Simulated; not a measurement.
# LaScN2 (ordered alloy on rocksalt lattice): testing the settings of optics runs

Aim: run 4 optics inputs for LaScN2 (ordered alloy on rocksalt lattice) as typed, and read from each log whether it ends well.

Computed with an electronic-structure code (plane waves, PAW; the settings change from run to run, as each input shows, unless a step's input says otherwise).

**1. The starting structure**

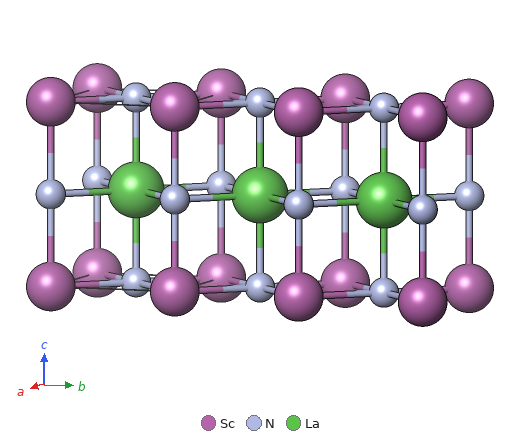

The starting structure, seen slightly off an axis (scandium pink, nitrogen light blue, lanthanum green). 1×3×1 cells are drawn. Atoms on the faces are drawn again on the opposite ones.

As a file:

```cif
data_structure
_symmetry_space_group_name_H-M 'P 1'
_symmetry_Int_Tables_number 1
_cell_length_a 3.5280
_cell_length_b 3.5280
_cell_length_c 4.9531
_cell_angle_alpha 90.000
_cell_angle_beta 90.000
_cell_angle_gamma 90.000
_cell_volume 61.65
loop_
_atom_site_label
_atom_site_type_symbol
_atom_site_fract_x
_atom_site_fract_y
_atom_site_fract_z
_atom_site_occupancy
Sc1 Sc 0.00000 0.00000 0.00000 1
N1 N 0.00000 0.00000 0.50000 1
La1 La 0.50000 0.50000 0.50000 1
N2 N 0.50000 0.50000 0.00000 1
```

The cell was relaxed beforehand with r2SCAN; those runs aren't shown. No run includes spin-orbit coupling, which matters for La.

For scale, an earlier run with the standard settings (PBE, 6×6×4, gaussian width 0.1 eV, scissors 0 eV) gave tallest peak of ε₂: 36.6 at 0.15 eV.

**2. Run 1**

input.yaml

```yaml
crystal:
  lattice:
    - [3.528019058, 0.0, 0.0]
    - [0.0, 3.528019058, 0.0]
    - [0.0, 0.0, 4.9531177278]
  atoms:
    - { symbol: Sc, position: [0.0, 0.0, 0.0] }
    - { symbol: "N", position: [0.0, 0.0, 0.5] }
    - { symbol: La, position: [0.5, 0.5, 0.5] }
    - { symbol: "N", position: [0.5, 0.5, 0.0] }
kpoints:
  mp_grid: { grid: [1, 1, 1] }
hamiltonian:
  xc: lda
scf:
  occupations: { method: fermi_dirac, width: 0.02 }
output:
  optics:
    e_range: [2, 30]
    de: 0.2
    sigma: 0.03
    scissors: 0
    scheme: gaussian
    drude_damping: 0.02
    bands: auto
```

Launch:

```bash
> dft run input.yaml --threads 4 --pin off --max-ram 3686MiB --backend cpu --events-out ev --progress --plain --runs-dir out
```

Standard output:

```text
Warning: RAYON_NUM_THREADS=4 ignored (pool sized by the plan → 4); use --threads N
Engine: dft, aarch64-unknown-linux-gnu
Pseudopotentials: kind: paw
Pseudopotential: Sc, paw, valence charge 11, recommended cutoff 420 eV (normal), Sc.paw
Pseudopotential: N, paw, valence charge 5, recommended cutoff 420 eV (normal), N.paw
Pseudopotential: La, paw, valence charge 11, recommended cutoff 420 eV (normal), La.paw
Functional definition: SPW92
  exchange = slater_x
  correlation = pw_c
Crystal: 4 atoms, lattice volume = 61.651 Å³
Basis set: ecut = 420 eV, 1213 PW (Γ)
Bands: 20, of which v1, the nominal top of the filled ones, is band 16 counted from 1 (15 counted from 0)
Symmetry: 16 space group operations
Space group: P4/mmm (ITA 123), of the structure as read, at distance tolerance 4.0e-5 Å
k-points: 1
Non-local potential: Sc, projectors of the file, l = 0: 3, l = 1: 2, l = 2: 3, l = 3: 1
Non-local potential: N, projectors of the file, l = 0: 2, l = 1: 2, l = 2: 1
Non-local potential: La, projectors of the file, l = 0: 3, l = 1: 2, l = 2: 2, l = 3: 3
PAW form: soft (Blöchl's): semilocal exchange-correlation on the pseudo side does not see the compensation charge
PAW frozen core: Sc, regenerated for the run's functional, and the local potential with it (the file was generated under x = pbe(κ = 0.804, μ = 0.2195149727645171), c = pbe(β = 0.06672455060314922))
PAW frozen core: N, regenerated for the run's functional, and the local potential with it (the file was generated under x = pbe(κ = 0.804, μ = 0.2195149727645171), c = pbe(β = 0.06672455060314922))
PAW frozen core: La, regenerated for the run's functional, and the local potential with it (the file was generated under x = pbe(κ = 0.804, μ = 0.2195149727645171), c = pbe(β = 0.06672455060314922))
PAW one-centre angular grid: Sc, 590 points (default); XC on 64 Gauss nodes
PAW one-centre angular grid: N, 110 points (default); XC on 64 Gauss nodes
PAW one-centre angular grid: La, 590 points (default); XC on 64 Gauss nodes
Initial density: superposition of atomic densities (neutral atoms: chi_scale 0, normalization atom), corrected by the library's trained network
Initial wavefunctions: pseudopotential atomic-orbital guess
Functional: x = slater, c = lda
SCF iter   1: F=—  HF=-8904.342099 eV  |F-HF|=—  |Δ(HF+E_count)|=         —  Δρ=1.21e-1  dr2=6.61e0  ethr=1.77e-3  ⟨swp⟩=5.0  Hψ=91  notcnv=0
preconditioner: auto → none  [insulator: Δε(μ)=0.272 eV  Ē_g=7.876 eV  σ=0.020 eV  W_gap=1.00  n_scr=14 (ndim 8)  ℏωp=22.2 eV  f_vac=0.000  D(μ)=0.32/eV (n_scr^D=0)  ε∞_Penn≈8.9]
SCF iter   2: F=—  HF=-8907.037328 eV  |F-HF|=—  |Δ(HF+E_count)|=    2.70e0  Δρ=1.47e-1  dr2=2.52e1  ethr=1.77e-3  ⟨swp⟩=3.0  Hψ=48  notcnv=0  recentre
SCF iter   3: F=—  HF=-8904.073488 eV  |F-HF|=—  |Δ(HF+E_count)|=    2.96e0  Δρ=9.98e-2  dr2=7.23e0  ethr=1.77e-3  ⟨swp⟩=2.0  Hψ=47  notcnv=0
SCF iter   4: F=—  HF=-8903.847480 eV  |F-HF|=—  |Δ(HF+E_count)|=   2.26e-1  Δρ=1.07e-1  dr2=1.25e1  ethr=1.77e-3  ⟨swp⟩=2.0  Hψ=38  notcnv=0
SCF iter   5: F=—  HF=-8904.308214 eV  |F-HF|=—  |Δ(HF+E_count)|=   4.61e-1  Δρ=9.17e-2  dr2=8.47e0  ethr=1.77e-3  ⟨swp⟩=2.0  Hψ=32  notcnv=0
SCF iter   6: F=—  HF=-8904.634479 eV  |F-HF|=—  |Δ(HF+E_count)|=   3.26e-1  Δρ=9.61e-2  dr2=9.54e0  ethr=1.77e-3  ⟨swp⟩=1.0  Hψ=28  notcnv=0
SCF iter   7: F=—  HF=-8904.479816 eV  |F-HF|=—  |Δ(HF+E_count)|=   1.55e-1  Δρ=9.08e-2  dr2=8.82e0  ethr=1.77e-3  ⟨swp⟩=1.0  Hψ=20  notcnv=0
SCF iter   8: F=—  HF=-8903.887386 eV  |F-HF|=—  |Δ(HF+E_count)|=   5.92e-1  Δρ=7.71e-2  dr2=6.61e0  ethr=1.77e-3  ⟨swp⟩=3.0  Hψ=30  notcnv=0
SCF iter   9: F=—  HF=-8903.597197 eV  |F-HF|=—  |Δ(HF+E_count)|=   2.90e-1  Δρ=1.03e-1  dr2=1.19e1  ethr=1.77e-3  ⟨swp⟩=2.0  Hψ=31  notcnv=0
SCF iter  10: F=—  HF=-8903.607151 eV  |F-HF|=—  |Δ(HF+E_count)|=   9.95e-3  Δρ=7.10e-2  dr2=5.59e0  ethr=1.77e-3  ⟨swp⟩=1.0  Hψ=20  notcnv=0
SCF iter  11: F=—  HF=-8903.463998 eV  |F-HF|=—  |Δ(HF+E_count)|=   1.43e-1  Δρ=3.30e-2  dr2=1.01e0  ethr=1.77e-3  ⟨swp⟩=1.0  Hψ=28  notcnv=0
SCF iter  12: F=—  HF=-8903.637732 eV  |F-HF|=—  |Δ(HF+E_count)|=   1.74e-1  Δρ=1.05e-1  dr2=1.20e1  ethr=1.77e-3  ⟨swp⟩=1.0  Hψ=20  notcnv=0  recentre
SCF iter  13: F=—  HF=-8903.549993 eV  |F-HF|=—  |Δ(HF+E_count)|=   8.77e-2  Δρ=1.01e-1  dr2=1.12e1  ethr=1.77e-3  ⟨swp⟩=1.0  Hψ=20  notcnv=0
SCF iter  14: F=—  HF=-8903.467100 eV  |F-HF|=—  |Δ(HF+E_count)|=   8.29e-2  Δρ=4.54e-2  dr2=2.31e0  ethr=1.77e-3  ⟨swp⟩=1.0  Hψ=28  notcnv=0
SCF iter  15: F=—  HF=-8903.487792 eV  |F-HF|=—  |Δ(HF+E_count)|=   2.07e-2  Δρ=5.77e-2  dr2=4.00e0  ethr=1.77e-3  ⟨swp⟩=1.0  Hψ=20  notcnv=0
SCF iter  16: F=—  HF=-8903.468083 eV  |F-HF|=—  |Δ(HF+E_count)|=   1.97e-2  Δρ=4.69e-2  dr2=2.50e0  ethr=1.77e-3  ⟨swp⟩=1.0  Hψ=20  notcnv=0
SCF iter  17: F=—  HF=-8903.458182 eV  |F-HF|=—  |Δ(HF+E_count)|=   9.90e-3  Δρ=7.05e-3  dr2=6.60e-2  ethr=1.77e-3  ⟨swp⟩=1.0  Hψ=20  notcnv=0
SCF iter  18: F=—  HF=-8903.458077 eV  |F-HF|=—  |Δ(HF+E_count)|=   1.05e-4  Δρ=5.89e-3  dr2=4.64e-2  ethr=2.06e-4  ⟨swp⟩=1.0  Hψ=20  notcnv=0
SCF iter  19: F=—  HF=-8903.457834 eV  |F-HF|=—  |Δ(HF+E_count)|=   2.44e-4  Δρ=1.01e-3  dr2=2.94e-4  ethr=1.45e-4  ⟨swp⟩=1.0  Hψ=20  notcnv=0
SCF iter  20: F=—  HF=-8903.457819 eV  |F-HF|=—  |Δ(HF+E_count)|=   1.51e-5  Δρ=5.65e-4  dr2=8.17e-5  ethr=9.20e-7  ⟨swp⟩=1.0  Hψ=20  notcnv=0
SCF iter  21: F=—  HF=-8903.457820 eV  |F-HF|=—  |Δ(HF+E_count)|=   1.56e-6  Δρ=5.99e-4  dr2=5.34e-4  ethr=2.55e-7  ⟨swp⟩=1.0  Hψ=20  notcnv=0  recentre
SCF iter  22: F=—  HF=-8903.457824 eV  |F-HF|=—  |Δ(HF+E_count)|=   3.94e-6  Δρ=8.36e-4  dr2=7.82e-4  ethr=2.55e-7  ⟨swp⟩=1.0  Hψ=20  notcnv=0
SCF iter  23: F=—  HF=-8903.457814 eV  |F-HF|=—  |Δ(HF+E_count)|=   9.69e-6  Δρ=4.84e-5  dr2=9.00e-7  ethr=2.55e-7  ⟨swp⟩=1.0  Hψ=20  notcnv=0
SCF iter  24: F=—  HF=-8903.457817 eV  |F-HF|=—  |Δ(HF+E_count)|=   2.24e-6  Δρ=2.03e-5  dr2=1.18e-7  ethr=2.81e-9  ⟨swp⟩=2.0  Hψ=21  notcnv=0
SCF iter  25: F=—  HF=-8903.457817 eV  |F-HF|=—  |Δ(HF+E_count)|=   8.21e-9  Δρ=6.09e-6  dr2=4.10e-8  ethr=3.68e-10  ⟨swp⟩=1.0  Hψ=20  notcnv=0
SCF iter  26: F=—  HF=-8903.457817 eV  |F-HF|=—  |Δ(HF+E_count)|=   1.56e-9  Δρ=8.34e-7  dr2=4.06e-10  ethr=1.28e-10  ⟨swp⟩=1.0  Hψ=20  notcnv=0
SCF iter  27: F=—  HF=-8903.457817 eV  |F-HF|=—  |Δ(HF+E_count)|=  5.64e-11  Δρ=9.03e-7  dr2=9.50e-10  ethr=1.27e-12  ⟨swp⟩=2.0  Hψ=37  notcnv=0
SCF iter  28: F=—  HF=-8903.457817 eV  |F-HF|=—  |Δ(HF+E_count)|=  5.46e-12  Δρ=1.72e-7  dr2=1.14e-11  ethr=1.27e-12  ⟨swp⟩=1.0  Hψ=20  notcnv=0
SCF iter  29: F=-8903.457817 eV  HF=-8903.457817 eV  |F-HF|=1.09e-11  |Δ(HF+E_count)|=  1.82e-12  Δρ=8.90e-8  dr2=8.57e-12  ethr=1.00e-12  ⟨swp⟩=2.0  Hψ=30  notcnv=0
SCF 1 converged in 29 iterations: F = -8903.457817 eV  dr2 = 8.57e-12
NSCF: frozen V_eff on 1 k-points
Optics k sum: 0 of 1 k-points
[...]
NSCF: frozen V_eff on 1 k-points
Optics k sum: 0 of 1 k-points
[...]
WARN: output.optics: on 90 of the rows wanted, those up to 35.008 eV, the energy-loss function is not bounded in the bands left out, and is left empty along some axis. In full: what the bands over the 75 summed would add to eps1, eps2 and the energy-loss function is held between a lower and an upper bound (11 Lanczos steps). eps1, eps2 and their loss function (loss_summed_bands) are given on every row as the summed bands alone make them. Along an axis, on a row where the two bounds hold the loss function to about 1 % of the greater of itself and 0.5 % of |1/eps|, its cell (loss_completed) is given, with the completed eps1 and eps2 that it is formed of (a cell that is left empty reads nan in the table and null in the record). The two bounds hold it so along every axis on 51 of the 141 rows up to 30.000 eV; on the other 90, the lowest at 10.800 eV, those cells are left empty along some axis; the steps ended with no row wanted left that a further step could bound, as where the summed bands' own error is too great, or, of a sum inside the cells of its k-points, where these part, or are assumed to part, too far in what the bands left out add (a denser output.optics.nscf_kmesh narrows that). Under auto the run first worked up to 34.778 eV and, since the loss function's greatest value, with its upper flank down to half of it, did not stand under that energy, then up to 35.008 eV. The run works to bound the rows up to 35.008 eV and no higher ones: a peak of the loss function over that energy may be left empty with no warning. To have the run work for it, set output.optics.bands.spectra_wanted_up_to to a higher energy. To bound the rows up to 35.008 eV, whichever of them the table shows (the first pass's bands fell short of that, or broke a premise of the two bounds), the run solved the spectra's band pass at 68 and 75 bands: the last count reaches them. perfect_screening_sum, loss_f_sum_n_eff and, beside carriers, perfect_screening_limit are those of loss_summed_bands: over the bounded function the two sums would run over rows that are not all bounded, and lack what the bands left out lay past the top of the energy grid. Bounded is said of the bands left out alone, which are those that the basis at basis.ecutwfc holds: it says nothing of that cutoff, of the k-point mesh, of what the sum inside its cells errs by (eps2_relative_error), of the factors of all_electron_strengths, nor of how far the SCF is converged. The bands left out are taken at the k-points, and what their mean over the points' cells stands off that by is in neither bound: what is assumed of it, which the test of a row counts in, is 0.50 % of |eps| at the most among the values given; a lone k-point or star has no spread of its own, and two or three are taken to part by no less than one; an output.optics.nscf_kmesh whose points fall into four stars or more gives its own (unshifted, two points a side of a simple cubic cell, which gave two of 64 atoms their empty rows back, and three of a face- or body-centred one)
SCF converged after 29 iterations
Free energy (F): -8903.457817 eV
Harris-Foulkes:  -8903.457817 eV  (|F-HF|=1.09e-11)
Internal energy: -8903.380017 eV  (E = F + TS)
E sigma→0 (E₀):  -8903.418917 eV
Entropy (-TS):   -0.077800 eV (-19.450 meV/atom)
Fermi energy:    11.434157 eV
--- Per-component energies (eV) ---
  E_band       = -96.381405
  E_kinetic    = 729.219571
  E_local      = -1304.823331  (includes V_loc(G=0)·N_el)
  E_nonlocal   = 282.828104
  E_hartree    = 425.779423
  E_xc         = -358.745892
  E_vxc        = -425.861810  (∫ρ·V_xc dr)
  E_paw        = -6395.058697  (= ΣΔE_a)
  E_vpaw       = -229.302977  (= ΣTr[D̂ρ^β])
  E_aug_tail   = 0.000198  (compensation charges beyond the density's cutoff)
  E_ewald      = -2283.367119
  E_core_change = 0.787727  (= ΣΔE_core)
  E_smearing   = -0.077800  (= −TS)
  E_closure    = 0.000000  (closes the sum)
  Σ components = -8903.457817   (vs F -8903.457817, Δ=0.00e0)
--- Band table (eV) ---
  k-point 0: bands = ["-37.8191", "-18.6699", "-17.0834", "-16.4266", "-16.4266", "-3.2736", "-2.0238", "-2.0238", "-0.7606", "-0.5652", "10.0210", "11.3085", "11.3611", "11.3611", "11.4067", "11.4067", "11.4376", "13.0211", "13.0211", "13.8504"]
```

Run time: 9.9 s. Hardware: 4 threads of Arm Neoverse V2, shared host; peak memory 0.56 GiB.

optics.tsv begins:

```
# eps2_relative_error = 0.4190
# drude_weight_relative_error = 1.3427
# drude_damping_ev = 2e-2
# drude_plasma_energy_squared_ev2(xx yy zz xy xz yz) = 2.257473 2.257473 1.995502 0.000000 0.000000 0.000000
# drude_plasma_energy_ev(xx yy zz) = 1.502489 1.502489 1.412622
# f_sum_n_eff(xx yy zz) = 26.883650 26.883650 26.724726 of n_electrons = 32.000000
# n_bands = 75
# n_bands_set_by = photon_energy
# valid_up_to_ev = 37.546658
```

The dielectric function from optics.tsv (yy equals xx), one row in 4 (narrow peaks fall between the rows):

```csv
E (eV),ε₂ xx,ε₂ zz,ε₁ xx,ε₁ zz
2.00,7.38,9.48,4.92,7.75
2.80,7.43,8.63,6.22,6.17
3.60,8.57,5.57,3.76,5.57
4.40,7.09,8.74,3.15,8.80
5.20,10.09,8.65,3.55,-0.97
6.00,5.85,4.30,0.02,1.52
6.80,6.19,10.40,0.92,4.74
7.60,5.16,8.26,1.72,-2.51
8.40,5.34,4.91,-1.10,-1.74
9.20,3.71,3.95,-0.77,-2.28
10.00,2.60,2.02,-1.36,-1.13
10.80,1.68,2.10,-0.76,-1.00
11.60,1.58,1.46,0.34,-0.26
12.40,1.99,1.64,-0.10,-0.07
13.20,1.99,1.38,0.25,-0.28
14.00,1.62,1.00,0.25,0.19
14.80,1.78,1.65,0.24,0.86
15.60,1.67,1.94,0.27,-0.03
16.40,1.72,1.24,0.15,-0.02
17.20,1.37,0.78,0.10,0.36
18.00,0.98,0.76,0.14,0.68
18.80,0.82,1.13,0.57,1.26
19.60,1.53,1.60,1.22,1.54
20.40,1.36,2.30,0.52,-0.76
21.20,1.50,1.23,0.15,0.00
22.00,1.35,1.01,0.13,-0.65
22.80,1.11,0.84,0.09,0.03
23.60,0.85,0.81,0.09,0.10
24.40,0.83,0.66,0.31,0.26
25.20,0.81,0.75,-0.07,0.13
26.00,0.61,0.46,0.14,0.25
26.80,0.42,0.48,0.25,0.35
27.60,0.30,0.24,0.46,0.48
28.40,0.32,0.31,0.75,0.89
29.20,0.56,0.74,0.95,1.16
30.00,0.76,1.93,1.19,0.64
```

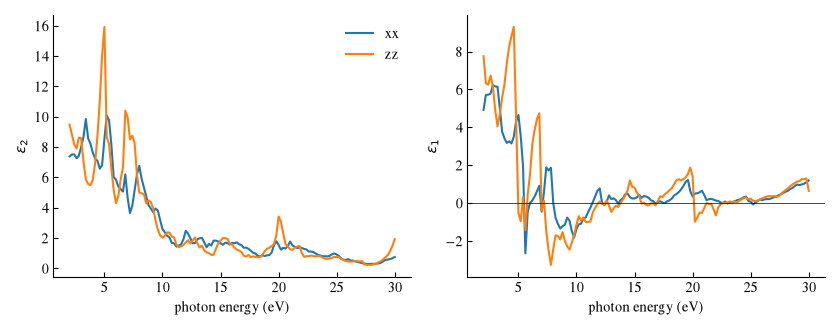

Imaginary (left) and real part (right) of the dielectric function.

Tallest peaks of ε₂ (mean of the periodic axes): 8.2 at 3.00 eV, 8.5 at 3.40 eV, 11.0 at 5.00 eV. The bands are partly filled, so the low end hangs on the mesh and the damping. The program's own estimate of the error of ε₂ is over 5 %, so the mesh doesn't settle this spectrum.

Diagnosis: No error, yet the numbers are spoiled by the input. The mesh is a single k point. Fix: use a mesh like that of the sound run.

**3. Run 2**

Changes to input.yaml since step 2:

```diff
@@ -11,3 +11,3 @@
 kpoints:
-  mp_grid: { grid: [1, 1, 1] }
+  mp_grid: { grid: [4, 4, 4] }
 hamiltonian:
@@ -18,8 +18,8 @@
   optics:
-    e_range: [2, 30]
-    de: 0.2
-    sigma: 0.03
+    e_range: [0, 30]
+    de: 0.1
+    sigma: 0.25
     scissors: 0
     scheme: gaussian
-    drude_damping: 0.02
-    bands: auto
+    drude_damping: 0.1
+    bands: scf
```

Launch:

```bash
> dft run input.yaml --threads 4 --pin off --max-ram 3686MiB --backend cpu --events-out ev --progress --plain --runs-dir out
```

Standard output (excerpt; [...] marks lines left out):

```text
Warning: RAYON_NUM_THREADS=4 ignored (pool sized by the plan → 4); use --threads N
[...]
Pseudopotentials: kind: paw
Pseudopotential: Sc, paw, valence charge 11, recommended cutoff 420 eV (normal), Sc.paw
Pseudopotential: N, paw, valence charge 5, recommended cutoff 420 eV (normal), N.paw
Pseudopotential: La, paw, valence charge 11, recommended cutoff 420 eV (normal), La.paw
Functional definition: SPW92
[...]
Crystal: 4 atoms, lattice volume = 61.651 Å³
Basis set: ecut = 420 eV, 1213 PW (Γ)
Bands: 20, of which v1, the nominal top of the filled ones, is band 16 counted from 1 (15 counted from 0)
Symmetry: 16 space group operations
Space group: P4/mmm (ITA 123), of the structure as read, at distance tolerance 4.0e-5 Å
k-points: 18 of 64
[...]
SCF iter   1: F=—  HF=-8918.513898 eV  |F-HF|=—  |Δ(HF+E_count)|=         —  Δρ=1.66e-2  dr2=2.58e-1  ethr=1.77e-3  ⟨swp⟩=5.6  Hψ=1645  notcnv=0
[...]
SCF iter   9: F=-8918.471658 eV  HF=-8918.471658 eV  |F-HF|=1.82e-12  |Δ(HF+E_count)|=  2.91e-11  Δρ=7.19e-8  dr2=1.31e-12  ethr=1.00e-12  ⟨swp⟩=3.6  Hψ=1038  notcnv=0
[...]
SCF converged after 9 iterations
Free energy (F): -8918.471658 eV
[...]
E sigma→0 (E₀):  -8918.470421 eV
Entropy (-TS):   -0.002473 eV (-0.618 meV/atom)
Fermi energy:    11.417056 eV
[...]
--- Band table (eV; the first three rows and the last of 18) ---
  k-point 0: bands = ["-37.5450", "-19.0719", "-16.4209", "-16.3677", "-16.3677", "-3.2288", "-2.4285", "-2.4285", "-1.2292", "-0.8865", "9.8578", "10.6242", "10.6242", "10.9985", "10.9985", "11.1759", "11.3519", "13.3058", "13.3058", "13.6402"]
[...]
```

Run time: 8.4 s. Hardware: 4 threads of Arm Neoverse V2, shared host; peak memory 0.59 GiB.

optics.tsv begins:

```
# eps2_relative_error = 0.0040
# drude_weight_relative_error = 0.0782
# drude_damping_ev = 1e-1
# drude_plasma_energy_squared_ev2(xx yy zz xy xz yz) = 1.812192 1.812192 0.773727 0.000000 0.000000 0.000000
# drude_plasma_energy_ev(xx yy zz) = 1.346177 1.346177 0.879617
# f_sum_n_eff(xx yy zz) = 6.112087 6.112087 6.021050 of n_electrons = 32.000000
# n_bands = 20
# valid_up_to_ev = 1.283176
```

The dielectric function from optics.tsv (yy equals xx), cut at 1.2 eV, above which the bands summed leave lines out:

```csv
E (eV),ε₂ xx,ε₂ zz,ε₁ xx,ε₁ zz
0.10,106.81,51.31,-47.85,1.42
0.20,43.77,28.98,-5.39,16.43
0.30,33.18,27.37,0.53,14.75
0.40,26.59,25.74,-0.64,9.70
0.50,20.79,22.79,-1.76,4.97
0.60,16.09,19.00,-1.83,1.62
0.70,12.64,15.10,-1.17,-0.06
0.80,10.31,11.82,-0.23,-0.40
0.90,8.84,9.44,0.68,-0.02
1.00,7.96,7.84,1.39,0.56
1.10,7.39,6.74,1.85,1.11
1.20,6.97,5.97,2.12,1.58
```

[end of part 1 of 2]
